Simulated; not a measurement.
# 3 CH4 + 3 C2H6 in a periodic box: molecular dynamics, part 3 of 3

Aim: see how the packed molecules move, order and perhaps react. The start is relaxed first. Runs: 300 steps of 0.5 fs under a Langevin thermostat at 1000 K; 400 steps of 0.5 fs under a Langevin thermostat at 1000 K. The molecules were packed at random to 0.494 g/cm³.

DFT PBE+D3(BJ), plane waves, PAW, scalar-relativistic, no spin polarisation.

## 8. Run 2

400 steps of 0.5 fs under a Langevin thermostat at 1000 K, starting from the last frame of an earlier run, with new velocities.

Input file input.yaml:

```yaml
accuracy: low
crystal:
  lattice:
    - [7.747311, 0.0, 0.0]
    - [0.0, 7.747311, 0.0]
    - [0.0, 0.0, 7.747311]
  atoms:
    - { symbol: C, position: [0.32081704, 0.98552455, 0.26429206] }
    - { symbol: H, position: [0.32326353, 1.11690143, 0.19638847] }
    - { symbol: H, position: [0.20147236, 0.90269719, 0.23660489] }
    - { symbol: H, position: [0.36918965, 1.00924107, 0.39134899] }
    - { symbol: H, position: [0.40231943, 0.90429879, 0.17814569] }
    - { symbol: C, position: [0.57416297, 0.44425401, 0.42599173] }
    - { symbol: H, position: [0.50793737, 0.39843705, 0.31623539] }
    - { symbol: H, position: [0.62129118, 0.57249883, 0.43758986] }
    - { symbol: H, position: [0.68632288, 0.36562823, 0.44902414] }
    - { symbol: H, position: [0.48874914, 0.40841112, 0.51724368] }
    - { symbol: C, position: [0.06247598, 0.83404067, 0.78549352] }
    - { symbol: H, position: [0.02751866, 0.77954923, 0.9171234] }
    - { symbol: H, position: [0.19127534, 0.87503223, 0.73119252] }
    - { symbol: H, position: [-0.02230123, 0.94154714, 0.75364244] }
    - { symbol: H, position: [0.04607496, 0.72563864, 0.69279291] }
    - { symbol: C, position: [-0.00504017, 0.36770011, 0.17695803] }
    - { symbol: C, position: [-0.04256078, 0.16234857, 0.10504586] }
    - { symbol: H, position: [0.0453306, 0.45392604, 0.05647346] }
    - { symbol: H, position: [-0.11333371, 0.43848615, 0.22898094] }
    - { symbol: H, position: [0.09571417, 0.37271366, 0.27702816] }
    - { symbol: H, position: [-0.0812791, 0.05111351, 0.19609621] }
    - { symbol: H, position: [-0.14850084, 0.15680136, 0.0140935] }
    - { symbol: H, position: [0.07883851, 0.12340597, 0.04296271] }
    - { symbol: C, position: [0.55082626, 0.06495543, 0.89357154] }
    - { symbol: C, position: [0.55236074, -0.00069458, 0.70032672] }
    - { symbol: H, position: [0.42886376, 0.12563624, 0.92042297] }
    - { symbol: H, position: [0.59836352, -0.05589946, 0.96630523] }
    - { symbol: H, position: [0.65251334, 0.16471725, 0.90320777] }
    - { symbol: H, position: [0.68318644, 0.0109236, 0.64538078] }
    - { symbol: H, position: [0.51750482, -0.13042949, 0.67163107] }
    - { symbol: H, position: [0.47209683, 0.06044836, 0.60940869] }
    - { symbol: C, position: [0.43189531, 0.55823991, 1.03425469] }
    - { symbol: C, position: [0.45454618, 0.49391725, 0.8531942] }
    - { symbol: H, position: [0.31956473, 0.63815394, 1.06764133] }
    - { symbol: H, position: [0.42993213, 0.43696496, 1.0870263] }
    - { symbol: H, position: [0.52880283, 0.64229658, 1.1000087] }
    - { symbol: H, position: [0.33308349, 0.42538027, 0.81363438] }
    - { symbol: H, position: [0.50408764, 0.58346869, 0.75398511] }
    - { symbol: H, position: [0.57456868, 0.41187658, 0.86570781] }
basis:
  ecutwfc: 420.0
kpoints:
  mp_grid: { grid: [1, 1, 1] }
hamiltonian:
  xc: pbe
  dispersion: d3bj
scf:
  occupations: { method: fermi_dirac, width: 0.05 }
  lower_state_search: "off"
md:
  timestep: 0.5
  n_steps: 400
  ensemble: nvt_langevin
  temperature: 1000.0
  initial_velocities: maxwell_boltzmann
  seed: 580303
  friction: 0.05
```

Launch:

```console
dft run input.yaml --threads 1 --pin off --max-ram 3072MiB --backend cpu --events-out ev --progress --plain --runs-dir out
```

Output, shortened:

```text
Warning: md: disabling space-group detection — thermal motion breaks the input geometry's symmetry, so no spatial operation reduces the k-mesh or symmetrises the density; time reversal is kept, so that k and −k are solved as one point where they differ and the mesh holds both, and exact [...]
Warning: RAYON_NUM_THREADS=1 ignored (pool sized by the plan → 1); use --threads N
[...]
Pseudopotentials: kind: paw
Pseudopotential: C, paw, valence charge 4, recommended cutoff 420 eV (normal), C.paw
Pseudopotential: H, paw, valence charge 1, recommended cutoff 420 eV (normal), H.paw
Functional definition: PBE
[...]
Bands: 72, of which v1, the nominal top of the filled ones, is band 33 counted from 1 (32 counted from 0)
Symmetry: 1 space group operations
k-points: 1
[...]
SCF iter   1: F=—  HF=-2741.338274 eV  |F-HF|=—  |Δ(HF+E_count)|=         —  Δρ=2.74e-3  dr2=5.65e-2  ethr=1.77e-3  ⟨swp⟩=6.0  Hψ=352  notcnv=0  defer=20
[...]
md step     0: t =     0.00 fs  T =   974.4 K  F+E_penalty+E_count = -2741.34828176 eV  E_kin = 4.911880 eV  (8 SCF iters)
[...]
md step     2: t =     1.00 fs  T =   911.5 K  F+E_penalty+E_count = -2741.21830505 eV  E_kin = 4.594813 eV  (7 SCF iters, 3 dispersion substeps)
[...]
md step     3: t =     1.50 fs  T =   926.9 K  F+E_penalty+E_count = -2741.15739239 eV  E_kin = 4.672550 eV  (8 SCF iters, 3 dispersion substeps)
```

## 9. The log goes on: dynamics from the last frame of the run before

The log, continued, shortened:

```text
md step     4: t =     2.00 fs  T =   901.5 K  F+E_penalty+E_count = -2741.12427757 eV  E_kin = 4.544673 eV  (7 SCF iters, 3 dispersion substeps)
[...]
md step    18: t =     9.00 fs  T =   969.3 K  F+E_penalty+E_count = -2740.25485896 eV  E_kin = 4.886426 eV  (6 SCF iters, 3 dispersion substeps)
[...]
md step    32: t =    16.00 fs  T =  1092.6 K  F+E_penalty+E_count = -2742.00066455 eV  E_kin = 5.507775 eV  (6 SCF iters, 3 dispersion substeps)
[...]
  atom   3  H      0.32774071     0.37017445    -0.43085200
  atom   4  H      3.30077372    -2.09475035     0.86196448
  atom   5  H      0.36494983     0.66907317    -0.78352406
  atom   6  C     -0.25664601    -0.49984452    -2.28932855
  atom   7  H     -1.12628621     0.99565859     2.87192143
  atom   8  H     -0.44974261    -1.29069383     0.23771727
[...]
--- MD trajectory: 400 steps, t = 0.0 → 200.0 fs ---
  final state: T = 1025.0 K   F+E_penalty+E_count = -2740.84088359 eV   E_kin = 5.166944 eV
```

Run time: 15 min. Hardware: 1 thread of Arm Neoverse V1, shared host; peak memory 0.43 GiB.

## 10. The trajectory

One step in 29; energies are changes from step 0; msd is the mean square displacement from the start, the centre of mass held:

| time (fs) | T (K) | potential energy change (meV/atom) | msd H (Å²) | msd C (Å²) |
| --- | --- | --- | --- | --- |
| 0.0 | 974 | 0.0 | 0.000 | 0.000 |
| 14.5 | 1175 | -11.6 | 0.212 | 0.022 |
| 29.0 | 1115 | 14.1 | 0.559 | 0.062 |
| 43.5 | 883 | 17.7 | 0.832 | 0.123 |
| 58.0 | 717 | 46.1 | 1.084 | 0.180 |
| 72.5 | 899 | 7.3 | 1.189 | 0.251 |
| 87.0 | 846 | 20.4 | 1.239 | 0.318 |
| 101.5 | 1160 | 15.6 | 1.425 | 0.355 |
| 116.0 | 826 | 34.8 | 1.546 | 0.411 |
| 130.5 | 998 | -1.5 | 1.622 | 0.468 |
| 145.0 | 951 | 29.0 | 1.824 | 0.496 |
| 159.5 | 982 | -3.7 | 1.842 | 0.466 |
| 174.0 | 1021 | 10.0 | 1.888 | 0.406 |
| 188.5 | 920 | 11.3 | 1.875 | 0.434 |
| 200.0 | 1025 | 13.0 | 1.879 | 0.429 |

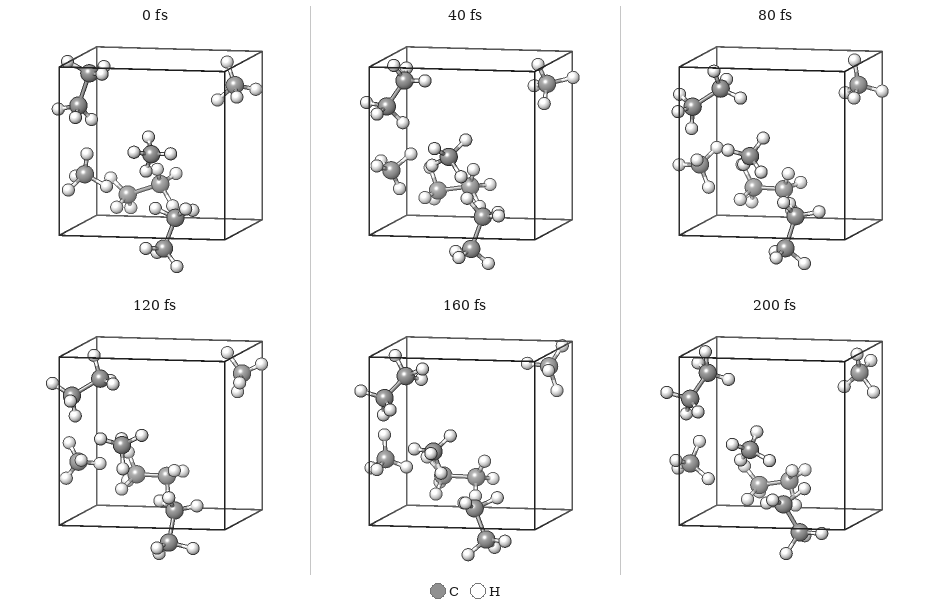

Six frames of the run, seen slightly off an axis. Each atom of the cell is drawn once. Atoms are followed across the cell's faces. Sticks are the contacts of the first frame, kept unless stretched by 40 %.

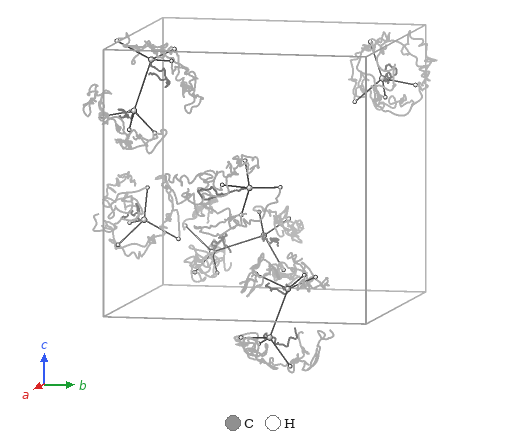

The track of every atom over the whole run, drawn from its starting place (pale balls).

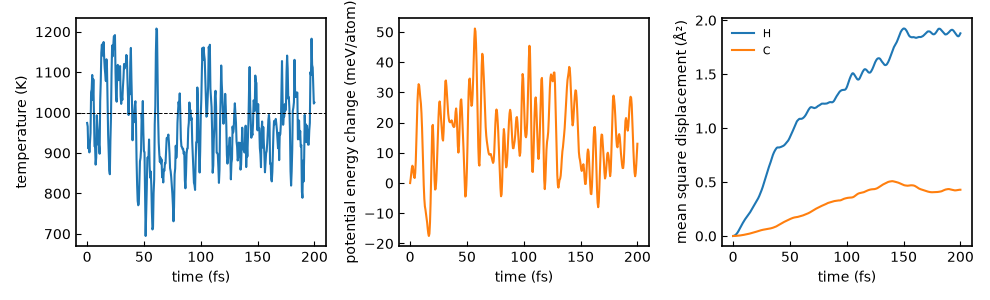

Traces against time; each panel has its own scale. The dashed line is the set temperature.

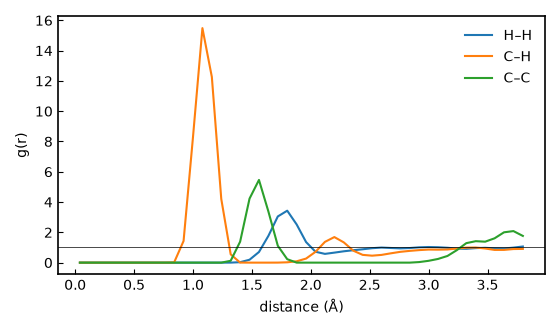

Pair distribution functions over the second half of the run, in bins of 0.08 Å, lightly smoothed, out to 3.9 Å.

First peaks of g(r) (not always the tallest), and, where a minimum follows, the mean number of second-named atoms round a first-named one up to the next minimum:

| pair | peak (Å) | height | minimum (Å) | neighbours |
| --- | --- | --- | --- | --- |
| H–H | 1.80 | 3.4 | 2.12 | 2.9 |
| C–H | 1.08 | 15.5 | 1.48 | 3.3 |
| C–C | 1.56 | 5.5 | 1.88 | 0.7 |

## 11. Frames from the trajectory

Positions (Å) and forces (eV/Å):

```xyz
39
Lattice="7.747 0.000 0.000 0.000 7.747 0.000 0.000 0.000 7.747" Properties=species:S:1:pos:R:3:forces:R:3 pbc="T T T" time_fs=100.0 T=990 dE=1.1438
C     2.323    7.418    2.277    1.184    0.479    0.221
H     1.658    8.202    2.535   -0.357    1.092    0.223
H     1.921    6.604    2.784   -0.404   -1.885    1.565
H     3.359    7.654    2.649   -0.895   -0.528   -1.010
H     2.131    7.113    1.263    0.723    0.368   -0.928
C     4.576    2.316    3.256   -1.123   -3.116    0.929
H     3.566    1.743    3.149    1.123    2.045    0.195
H     4.939    2.692    2.340    0.487   -0.225   -1.435
H     5.136    1.431    3.693    0.352    1.125   -0.826
H     4.691    3.134    3.932   -0.740    0.542    0.956
C     0.121    6.537    5.995    4.023   -2.151   -6.978
H    -0.130    7.496    6.100   -1.168    4.051    0.240
H    -0.045    6.045    6.849    0.033   -2.328    3.322
H     1.297    6.545    5.441   -2.982   -0.236    2.269
H    -0.440    6.056    5.125    0.240    0.596    1.197
C    -0.038    3.286    1.266   -1.337   -3.993   -1.975
C    -0.171    1.596    1.307   -1.274   -0.516   -1.370
H     0.200    3.539    0.232   -0.238    0.451   -0.042
H    -0.945    3.759    1.666    0.267   -0.171   -0.081
H     0.815    3.382    1.831    1.838    1.000    1.633
H    -0.335    1.380    2.346   -0.505   -0.221    0.819
H    -1.063    1.104    0.714    1.091    1.402    0.992
H     0.642    0.806    1.063   -0.504    2.315   -0.263
C     4.050    0.936    6.167    1.264   -4.461    2.116
C     4.319   -0.450    5.452    1.583    3.040   -2.606
H     3.044    1.179    6.122   -2.183    0.379   -0.112
H     4.352    0.818    7.261   -0.248    0.463   -1.144
H     4.624    1.596    5.661    1.736    2.623   -1.077
H     5.435   -0.527    5.168   -1.318   -0.393    1.421
H     3.872   -1.184    6.071   -0.221   -1.390   -0.144
H     4.010   -0.302    4.335   -0.602   -0.897    1.995
C     3.139    4.313    7.984    0.366   -0.903   -0.970
C     3.469    3.988    6.435   -2.669   -1.106    2.545
H     2.444    3.746    8.599   -0.616   -0.488   -0.789
H     4.030    4.149    8.548    1.164    0.071    0.410
H     2.883    5.316    8.132   -0.426    1.830    0.138
H     3.035    2.935    6.302    0.823    1.689   -0.462
H     2.999    4.734    5.760    0.502   -0.505    0.201
H     4.529    3.978    6.534    1.010   -0.049   -1.174
39
Lattice="7.747 0.000 0.000 0.000 7.747 0.000 0.000 0.000 7.747" Properties=species:S:1:pos:R:3:forces:R:3 pbc="T T T" time_fs=200.0 T=1025 dE=0.5074
C     2.720    7.009    2.097   -2.810    2.812   -0.409
H     3.071    7.930    1.461   -1.380   -1.746    0.756
H     2.283    7.335    3.069    0.328    0.370   -0.431
H     3.571    6.529    2.323    3.301   -2.095    0.862
H     1.965    6.267    1.769    0.365    0.669   -0.783
C     4.376    2.429    3.006   -0.257   -0.500   -2.289
H     3.699    2.596    3.758   -1.126    0.996    2.872
H     4.713    3.418    2.577   -0.450   -1.291    0.238
H     3.588    1.816    2.429    1.741    0.894   -0.363
H     5.187    1.791    3.333    0.241   -0.081    0.026
C     0.013    6.576    6.153   -0.271    2.651    0.443
H    -0.961    6.879    6.598    0.516    0.127   -0.521
H    -0.213    5.804    5.458    0.302   -2.161    0.422
H     0.685    6.613    7.076   -0.153   -0.841   -1.789
H     0.293    7.290    5.303    0.006    0.218    1.629
C    -0.251    3.227    1.047    2.967    2.840   -0.430
C    -0.334    1.801    0.806    0.614   -3.293    0.263
H    -0.057    3.554   -0.038   -0.383    0.681    1.410
H    -1.091    3.773    1.469   -0.353   -0.170    0.010
H     0.719    3.573    1.637   -1.812   -0.724   -0.953
H    -0.461    1.075    1.640    0.664    0.582    0.506
H    -1.324    1.582    0.371    0.527   -0.082   -1.244
H     0.668    1.476    0.256   -2.346    0.177    0.507
C     3.938    0.357    6.442    0.452   -3.410    2.098
C     4.728   -0.290    5.323   -1.138   -2.824   -0.952
H     3.526    1.231    6.116   -0.983    2.874   -0.381
H     3.086   -0.295    6.780    0.222    0.280   -0.984
H     4.400    0.347    7.465    0.520    0.917   -0.885
H     5.538    0.261    4.832   -0.295    0.365    0.184
H     5.207   -1.275    5.647   -0.695    1.079   -0.269
H     3.931   -0.648    4.529    1.599    0.839    1.054
C     3.175    3.729    8.135   -1.415    1.989    1.398
C     3.011    4.453    6.850   -1.030   -1.550   -3.976
H     2.587    2.807    8.103   -0.028   -0.030    0.258
H     4.198    3.454    8.448   -0.475    0.655   -0.120
H     2.584    4.571    8.809    1.729   -2.612   -0.423
H     1.870    4.432    6.555    1.839   -0.294    0.253
H     3.162    5.516    6.842    0.768    0.551    0.248
H     3.624    3.957    5.932   -1.300    1.140    1.767
```

Reading of run 2. Against a set 1000 K the second half averages 973 K with a spread of 82 K (in equilibrium 39 atoms would scatter by about 131 K, over a far longer run). Over the second half H atoms stand 1.3 Å (root mean square) from where they began, and the farthest move is 2.8 Å.

## 12. What came out

What follows sums up all 3 parts.

| quantity | value |
| --- | --- |
| relaxation of the start | 1 moves, 0.259 eV lower |
| run 1: length | 300 steps of 0.5 fs |
| run 1: temperature, first and last step | 974 and 1181 K |
| run 1: temperature, second half | mean 888 K, from 605 to 1191 K |
| run 1: potential energy, second half | +86 meV/atom from this run's first step |
| run 1: mean square displacement, second half | H 1.7, C 0.220 Å² |
| run 2: length | 400 steps of 0.5 fs |
| run 2: temperature, first and last step | 974 and 1025 K |
| run 2: temperature, second half | mean 973 K, from 789 to 1183 K |
| run 2: potential energy, second half | +16 meV/atom from this run's first step |
| run 2: mean square displacement, second half | H 1.7, C 0.436 Å² |

Mean temperatures of the second halves: 888 K, 973 K. In the last run: over the second half H atoms stand 1.3 Å (root mean square) from where they began, and the farthest move is 2.8 Å. A run of 200 fs with 39 atoms shows the motion but fixes no equilibrium value. The nuclei move classically, without zero-point motion, which matters most for hydrogen. Accuracy level and mesh were kept low to afford the steps.
